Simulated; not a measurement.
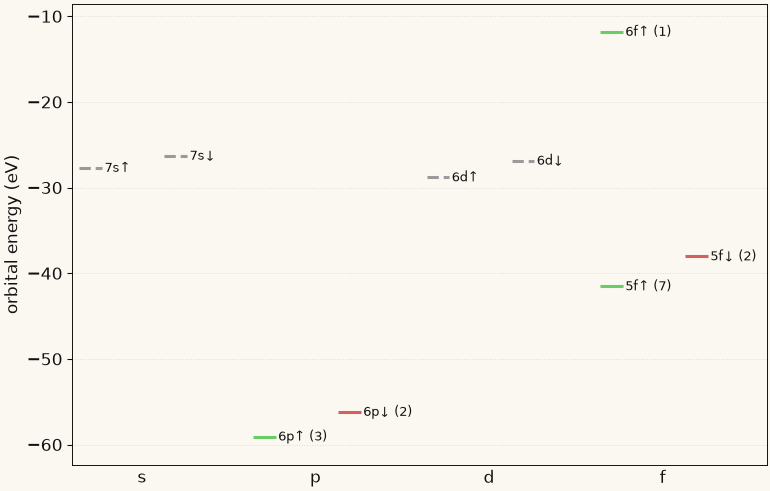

The outer levels are drawn by angular momentum (occupations in brackets, up spins at the left of each column and down spins at the right, empty levels dashed). The highest occupied level is 6f up at −11.8 eV. From the top down the occupied levels run 6f up (−11.8 eV), 5f down (−38.0 eV), 5f up (−41.5 eV), 6p down (−56.2 eV), 6p up (−59.1 eV). The lowest empty level drawn is 6d up at −28.8 eV, below the highest occupied one, so this filling isn't the aufbau one. The largest exchange splitting (down less up) among the shells drawn in both spins is that of 5f, 3.50 eV. The order isn't aufbau: the empty 6d up, 7s up and 6d down levels lie under the highest occupied one.

Run report: Cf³⁺, atomic calculation

- system: the Cf³⁺ ion in the configuration [Xe] 4f14 5d10 5f9 6s2 6p5 6f1 (high spin).
- method: scalar-relativistic Kohn-Sham, Wu-Cohen GGA, spin-polarised, spherical densities, point nucleus (the in-house radial solver)

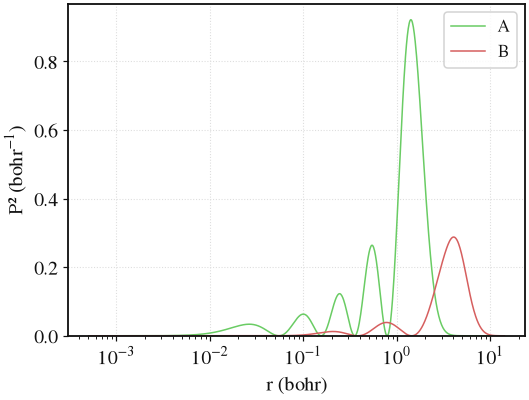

The radial probability densities P² of 6f up and 6p up. A is 6p up; B is 6f up. 6p up: outer maximum at 1.41 bohr, ⟨r⟩ = 1.56 bohr, 4 nodes, eigenvalue −59.1 eV; 6f up: outer maximum at 4.04 bohr, ⟨r⟩ = 4.42 bohr, 2 nodes, eigenvalue −11.8 eV.

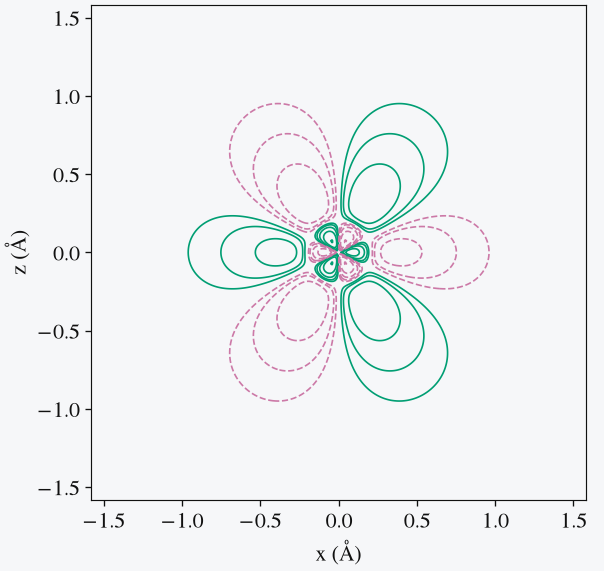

The 5f(xz²) orbital of up spin. The radial function comes from the spherical calculation and is multiplied by a real spherical harmonic; the overall sign is chosen so that the largest lobe of P(r) is positive; at the scalar-relativistic level it is the large component. In the xz plane through the nucleus, contours of ψ are drawn, solid for positive and dashed for negative values, each about twice the one before. (1 bohr = 0.529 Å.) It has the nodal plane yz and two cones about z and 1 radial node, at r = 0.384 bohr. The outermost maximum of P² lies at 0.864 bohr, ⟨r⟩ = 1.10 bohr, 90 % of the charge lies within 1.72 bohr, and the eigenvalue is −41.5 eV, with 7 electrons in the shell for this spin.

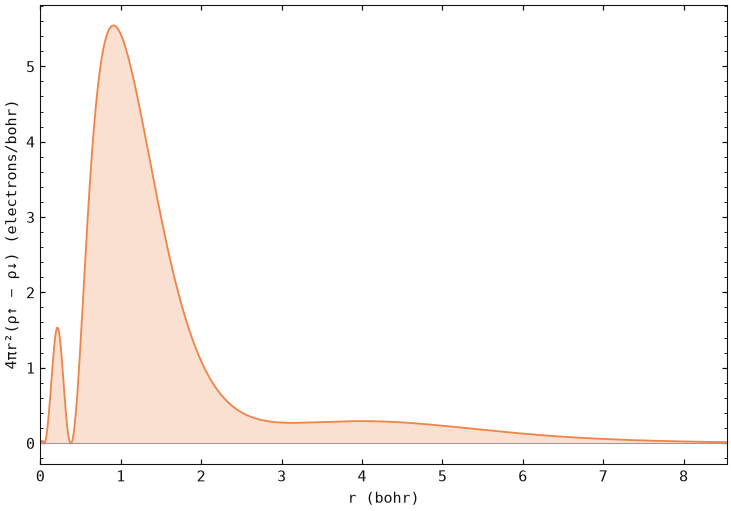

The radial spin density. The curve integrates to 7 unpaired electrons, held by 5f (+5), 6p (+1) and 6f (+1). Its largest value, 5.54 electrons/bohr, lies near r = 0.91 bohr. Regions of the opposite sign are negligible.

These pictures come from the run below.

## Input file
```
Z 98
configuration [Hg] 5f9 6p5 6f1 7s0 6d0
relativity scalar-relativistic
functional wc,pbe
spin polarised
nucleus point
c 137.035999084
```

Energies in input and log are in hartree, lengths in bohr.

## The program's output
```
1s      1   1.0000       -4992.89406284
2s      1   1.0000        -957.92104010
2p      1   3.0000        -775.57280264
3s      1   1.0000        -247.66948083
3p      1   3.0000        -197.85518789
3d      1   5.0000        -159.12385779
4s      1   1.0000         -66.36938656
4p      1   3.0000         -50.16014461
4d      1   5.0000         -35.41847296
4f      1   7.0000         -20.32303006
5s      1   1.0000         -16.20683872
5p      1   3.0000         -11.05653809
5d      1   5.0000          -6.06907657
5f      1   7.0000          -1.52642842
6s      1   1.0000          -3.43305885
6p      1   3.0000          -2.17104939
6f      1   1.0000          -0.43462719
7s      1   0.0000          -1.02040579
6d      1   0.0000          -1.05886208
1s      2   1.0000       -4992.89232600
2s      2   1.0000        -957.91920782
2p      2   3.0000        -775.57052246
3s      2   1.0000        -247.64329051
3p      2   3.0000        -197.82745023
3d      2   5.0000        -159.10164407
4s      2   1.0000         -66.35109168
4p      2   3.0000         -50.14433034
4d      2   5.0000         -35.40095272
4f      2   7.0000         -20.29682387
5s      2   1.0000         -16.12543663
5p      2   3.0000         -10.95366719
5d      2   5.0000          -5.94842651
5f      2   2.0000          -1.39792354
6s      2   1.0000          -3.30679604
6p      2   2.0000          -2.06511124
6f      2   0.0000          -0.37469159
7s      2   0.0000          -0.96847735
6d      2   0.0000          -0.98754441
Etot -32940.76169918078
Ekin 40011.22513065123
Encl -84440.16830550451
Eh 12015.418760837001
Exc -527.2372851644982
err 4.33040964845627e-09
it 16
```

## Orbitals

```csv
orbital,occupation,energy (eV),⟨r⟩ (bohr),outer maximum (bohr)
1s up,1,−135863.6,0.01236,0.00718
1s down,1,−135863.5,0.01236,0.00718
2s up,1,−26066.4,0.05189,0.0436
2s down,1,−26066.3,0.05189,0.0436
2p up,3,−21104.4,0.04935,0.0381
2p down,3,−21104.3,0.04935,0.0381
3s up,1,−6739.4,0.1342,0.124
3s down,1,−6738.7,0.1341,0.124
3p up,3,−5383.9,0.1401,0.129
3p down,3,−5383.2,0.1401,0.129
3d up,5,−4330.0,0.1278,0.105
3d down,5,−4329.4,0.1278,0.105
4s up,1,−1806.0,0.2886,0.275
4s down,1,−1805.5,0.2886,0.275
4p up,3,−1364.9,0.3140,0.298
4p down,3,−1364.5,0.3140,0.298
4d up,5,−963.786,0.3247,0.300
4d down,5,−963.309,0.3247,0.300
4f up,7,−553.018,0.3157,0.258
4f down,7,−552.305,0.3156,0.258
5s up,1,−441.011,0.5890,0.563
5s down,1,−438.795,0.5879,0.562
5p up,3,−300.864,0.6673,0.630
5p down,3,−298.064,0.6658,0.629
5d up,5,−165.148,0.7724,0.704
5d down,5,−161.865,0.7705,0.702
6s up,1,−93.418,1.274,1.18
6s down,1,−89.983,1.280,1.18
6p up,3,−59.077,1.560,1.41
6p down,2,−56.195,1.576,1.42
5f up,7,−41.536,1.097,0.864
5f down,2,−38.039,1.108,0.862
6d up,0,−28.813,2.191,1.89
7s up,0,−27.767,2.886,2.64
6d down,0,−26.872,2.239,1.92
7s down,0,−26.354,2.900,2.69
6f up,1,−11.827,4.417,4.04
```

## Key numbers

- outcome: converged
- total energy: −32940.7617 hartree
- kinetic energy: 40011.2251 hartree
- electron–nucleus energy: −84440.1683 hartree
- Hartree energy: 12015.4188 hartree
- exchange–correlation energy: −527.237285 hartree
- radius at density 0.001 e/bohr³: 4.61 bohr
- SCF iterations: 16
- hardware: 1 CPU thread, shared host

The run behind this took 0.43 s of wall time on one thread (processor not recorded).
